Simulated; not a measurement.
Nudged elastic band, with input and output: SiNH2ClF2

System: SiNH2ClF2, SMILES N[Si](F)(F)Cl.
Method: RKS B3LYP/def2-SVP.

It belongs to a series of runs on one base structure; here: band between the two ends. Figures and captions count atoms from 1; the log counts them from 0 in places.

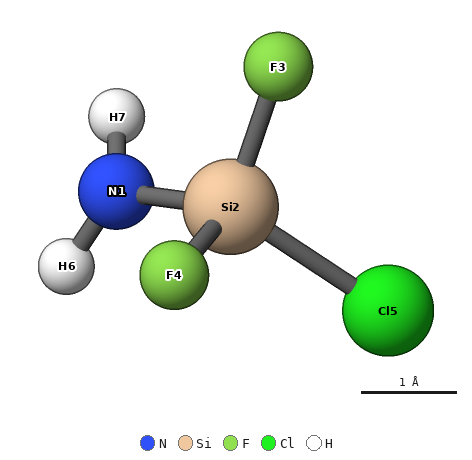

*The starting structure (ball-and-stick view, seen at a tilt; atoms are numbered from 1 in the order of the input).*

Bond lengths as drawn: Cl–Si 2.05 Å, F–Si 1.61 Å, H–N 1.01 Å and N–Si 1.69 Å.

**Input file**
```yaml
crystal:
  periodic: [false, false, false]
  atoms:
    - { symbol: "N", position_ang: [-0.709306, 0.549544, 0.609002] }
    - { symbol: Si, position_ang: [0.370358, -0.42371, -0.253627] }
    - { symbol: F, position_ang: [1.643109, -0.699358, 0.689358] }
    - { symbol: F, position_ang: [-0.31822, -1.827593, -0.628309] }
    - { symbol: Cl, position_ang: [1.074214, 0.335996, -2.027804] }
    - { symbol: H, position_ang: [-1.625663, 0.798615, 0.252913] }
    - { symbol: H, position_ang: [-0.373292, 1.198505, 1.312766] }
basis:
  gaussian: { orbitals: def2-SVP }
hamiltonian:
  xc: b3lyp
neb:
  order_check: false
  images: 5
  f_tol: 0.03
  max_iterations: 60
  initial_path: idpp
  final_atoms:
    - { symbol: "N", position_ang: [-0.72804197, 0.60694943, 0.49468416] }
    - { symbol: Si, position_ang: [0.3925301, -0.41551229, -0.24473172] }
    - { symbol: F, position_ang: [1.79484699, -0.56145017, 0.53880359] }
    - { symbol: F, position_ang: [-0.18130404, -1.91843223, -0.29872857] }
    - { symbol: Cl, position_ang: [0.81299518, 0.26626875, -2.12602032] }
    - { symbol: H, position_ang: [-0.83486232, 1.57792809, 0.22484411] }
    - { symbol: H, position_ang: [-1.19496394, 0.37624742, 1.36544775] }
```

Machine: 1 thread of Arm Neoverse N1, 24 GiB of memory available, shared host.

Run as:
```bash
dft run input.yaml --threads 1 --pin off --max-ram 2048MiB --backend cpu --events-out ev --progress --plain --runs-dir out
```

**What the program printed**
```
Engine: dft, aarch64-unknown-linux-gnu
Functional definition: B3LYP
  parameter a0 = 0.2
  parameter ax = 0.72
  parameter ac = 0.81
  exchange = (1 - a0 - ax)*slater_x + ax*b88_x + a0*exact_x
  correlation = (1 - ac)*vwn_rpa_c + ac*lyp_c
881 factors; integrals over basis functions are off by at most 3.6e-4 eV
mean field evaluation 1: about -27343.5785 eV, gradient 6.6e1 eV
mean field evaluation 2: about -27334.6520 eV, gradient 9.3e1 eV
mean field evaluation 4: about -27351.1616 eV, gradient 1.8e0 eV
mean field evaluation 8: about -27351.1772 eV, gradient 1.1e-1 eV
mean field evaluation 16: about -27351.1772 eV, gradient 1.5e-5 eV
mean field -27351.17723743 eV, -1005.1372241817 hartree, gradient 1.5e-5 eV, S^2 0.000000; 0 other end points of the search recorded, 0 dependent functions left out
the calculation of the forces begins
reference -27351.17744346 eV, -1005.1372317530 hartree; 29, 29 occupied and 59, 59 virtual orbitals, 881 factors
881 factors; integrals over basis functions are off by at most 6.2e-4 eV
mean field evaluation 32: about -27351.1906 eV, gradient 1.3e-5 eV
mean field -27351.19059349 eV, -1005.1377150078 hartree, gradient 1.3e-5 eV, S^2 0.000000; 0 other end points of the search recorded, 0 dependent functions left out
[... from here on the field's lines of each further geometry are left out, up to the last ...]
NEB iter   1: max|band force component| = 3.569e-1 eV/Å  barrier→ = 0.0286 eV  barrier← = 0.0419 eV  CI = image 3  Δτ_max = 0.0428 Å  (180 SCF iters)
NEB iter   2: max|band force component| = 3.100e-1 eV/Å  barrier→ = 0.0088 eV  barrier← = 0.0222 eV  CI = image 2  Δτ_max = 0.0482 Å  (124 SCF iters)
NEB iter   3: max|band force component| = 1.046e-1 eV/Å  barrier→ = 0.0013 eV  barrier← = 0.0147 eV  CI = image 1  Δτ_max = 0.0223 Å  (124 SCF iters)
NEB iter   4: max|band force component| = 5.470e-2 eV/Å  barrier→ = 0.0004 eV  barrier← = 0.0138 eV  CI = image 1  Δτ_max = 0.0345 Å  (124 SCF iters)
NEB iter   5: max|band force component| = 1.013e-1 eV/Å  barrier→ = 0.0003 eV  barrier← = 0.0136 eV  CI = image 1  Δτ_max = 0.0172 Å  (118 SCF iters)
NEB iter   6: max|band force component| = 7.175e-2 eV/Å  barrier→ = 0.0002 eV  barrier← = 0.0135 eV  CI = image 1  Δτ_max = 0.0172 Å  (124 SCF iters)
the calculation of the forces begins
reference -27351.18997186 eV, -1005.1376921634 hartree; 29, 29 occupied and 59, 59 virtual orbitals, 882 factors
881 factors; integrals over basis functions are off by at most 3.6e-4 eV
mean field -27351.17703620 eV, -1005.1372167867 hartree, gradient 9.0e-6 eV, S^2 0.000000; 1 other end points of the search recorded, 0 dependent functions left out
the calculation of the forces begins
reference -27351.17724202 eV, -1005.1372243505 hartree; 29, 29 occupied and 59, 59 virtual orbitals, 881 factors
NEB iter   7: max|band force component| = 2.688e-2 eV/Å  barrier→ = 0.0002 eV  barrier← = 0.0136 eV  CI = image 1  Δτ_max = 0.0000 Å  (256 SCF iters)
```

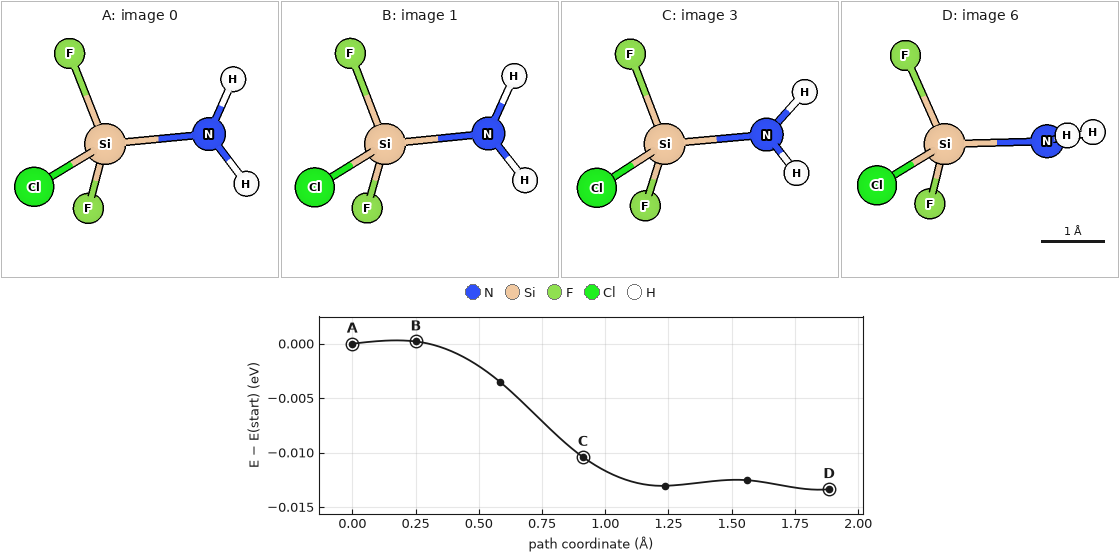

*Images of the last band (counted from 0; ball-and-stick, seen at a tilt) above the energy along the path; the line is a cubic interpolation that uses the forces.*

The highest image is number 1, 0.000 eV above the start and 0.014 eV above the end (the climbing image); the end lies 0.013 eV below the start. The path is 1.89 Å long. The band converged in 7 iterations.

```
Total energy: -27351.17724202 eV, -1005.1372243505 hartree
Atom 0 at    -0.711944     0.569324     0.578096 Å, force     0.009430     0.001855     0.000760 eV/Å
Atom 1 at     0.368693    -0.424585    -0.256752 Å, force    -0.007345     0.003594     0.004290 eV/Å
Atom 2 at     1.646451    -0.645804     0.694894 Å, force    -0.001309     0.002145    -0.005275 eV/Å
Atom 3 at    -0.267588    -1.866476    -0.580739 Å, force     0.001097    -0.003689    -0.001682 eV/Å
Atom 4 at     1.013932     0.299123    -2.065733 Å, force     0.002756    -0.002305     0.000864 eV/Å
Atom 5 at    -1.575166     0.922318     0.181486 Å, force     0.000769    -0.000133     0.000503 eV/Å
Atom 6 at    -0.413178     1.078098     1.403048 Å, force    -0.005397    -0.001467     0.000540 eV/Å
Dipole moment:    -0.355295     0.466996     0.210839 e Å
this run last wrote the band of iteration 7 to [file]
```

**The last band as extended XYZ (Å, eV, eV/Å)**
```
7
Properties=species:S:1:pos:R:3:forces:R:3 image=0 energy=-27351.17724
N    -0.7093    0.5495    0.6090   -0.0022   0.0007   0.0008
Si    0.3704   -0.4237   -0.2536    0.0026   0.0032  -0.0003
F     1.6431   -0.6994    0.6894    0.0013   0.0019   0.0007
F    -0.3182   -1.8276   -0.6283   -0.0045  -0.0023  -0.0021
Cl    1.0742    0.3360   -2.0278    0.0015  -0.0012   0.0005
H    -1.6257    0.7986    0.2529   -0.0002  -0.0023   0.0009
H    -0.3733    1.1985    1.3128    0.0014  -0.0001  -0.0006
7
Properties=species:S:1:pos:R:3:forces:R:3 image=1 energy=-27351.17704
N    -0.7119    0.5693    0.5781    0.0094   0.0019   0.0008
Si    0.3687   -0.4246   -0.2568   -0.0073   0.0036   0.0043
F     1.6465   -0.6458    0.6949   -0.0013   0.0021  -0.0053
F    -0.2676   -1.8665   -0.5807    0.0011  -0.0037  -0.0017
Cl    1.0139    0.2991   -2.0657    0.0028  -0.0023   0.0009
H    -1.5752    0.9223    0.1815    0.0008  -0.0001   0.0005
H    -0.4132    1.0781    1.4030   -0.0054  -0.0015   0.0005
7
Properties=species:S:1:pos:R:3:forces:R:3 image=2 energy=-27351.18075
N    -0.6873    0.6189    0.5384    0.0130   0.0097   0.0137
Si    0.3738   -0.4232   -0.2562    0.0102  -0.0006   0.0032
F     1.6662   -0.6075    0.6853   -0.0040   0.0074  -0.0186
F    -0.2168   -1.9016   -0.5029   -0.0016   0.0007  -0.0006
Cl    0.9277    0.2602   -2.1066    0.0064  -0.0133  -0.0023
H    -1.4816    1.0711    0.1027   -0.0054   0.0071  -0.0044
H    -0.5208    0.9142    1.4937   -0.0186  -0.0109   0.0091
7
Properties=species:S:1:pos:R:3:forces:R:3 image=3 energy=-27351.18764
N    -0.6582    0.6561    0.5257    0.0134   0.0235   0.0040
Si    0.3837   -0.4208   -0.2477    0.0270  -0.0099   0.0078
F     1.7136   -0.5857    0.6448   -0.0128   0.0036  -0.0066
F    -0.1869   -1.9200   -0.4125   -0.0031   0.0050  -0.0017
Cl    0.8449    0.2311   -2.1314   -0.0090  -0.0047  -0.0030
H    -1.3596    1.2037    0.0421   -0.0013  -0.0034  -0.0048
H    -0.6764    0.7677    1.5333   -0.0143  -0.0142   0.0042
7
Properties=species:S:1:pos:R:3:forces:R:3 image=4 energy=-27351.19028
N    -0.6454    0.6658    0.5293    0.0095   0.0191   0.0014
Si    0.3970   -0.4191   -0.2336    0.0024  -0.0268   0.0056
F     1.7732   -0.5651    0.5907   -0.0219   0.0121  -0.0167
F    -0.1613   -1.9294   -0.3212   -0.0011  -0.0064   0.0113
Cl    0.7626    0.2110   -2.1440    0.0115   0.0132  -0.0005
H    -1.2138    1.3248    0.0110   -0.0023  -0.0036   0.0005
H    -0.8510    0.6440    1.5221    0.0020  -0.0076  -0.0016
7
Properties=species:S:1:pos:R:3:forces:R:3 image=5 energy=-27351.18977
N    -0.6895    0.6312    0.5150    0.0066   0.0117  -0.0125
Si    0.3964   -0.4238   -0.2287    0.0085  -0.0095   0.0084
F     1.8150   -0.5129    0.5320   -0.0132   0.0047  -0.0057
F    -0.1281   -1.9471   -0.2283   -0.0003  -0.0016   0.0019
Cl    0.7098    0.1841   -2.1557    0.0010   0.0011  -0.0003
H    -1.0434    1.4548    0.0435   -0.0030   0.0011   0.0060
H    -0.9991    0.5457    1.4766    0.0004  -0.0075   0.0022
7
Properties=species:S:1:pos:R:3:forces:R:3 image=6 energy=-27351.19059
N    -0.7302    0.6218    0.4725   -0.0093   0.0099   0.0104
Si    0.3943   -0.4223   -0.2298    0.0051   0.0004  -0.0039
F     1.8003   -0.5280    0.5536    0.0014  -0.0002   0.0031
F    -0.1701   -1.9297   -0.2217   -0.0011  -0.0024  -0.0014
Cl    0.8037    0.1865   -2.1384   -0.0031  -0.0002   0.0011
H    -0.8442    1.5806    0.1645    0.0017  -0.0116   0.0030
H    -1.1926    0.4231    1.3535    0.0053   0.0039  -0.0123
```

**Results in brief**

- outcome: converged
- highest image above the start: 0.000 eV
- highest image above the end: 0.014 eV
- wall time: 3.6 min
- peak memory: 0.27 GiB

Whether the highest image is a saddle point, and of what order, was not checked.
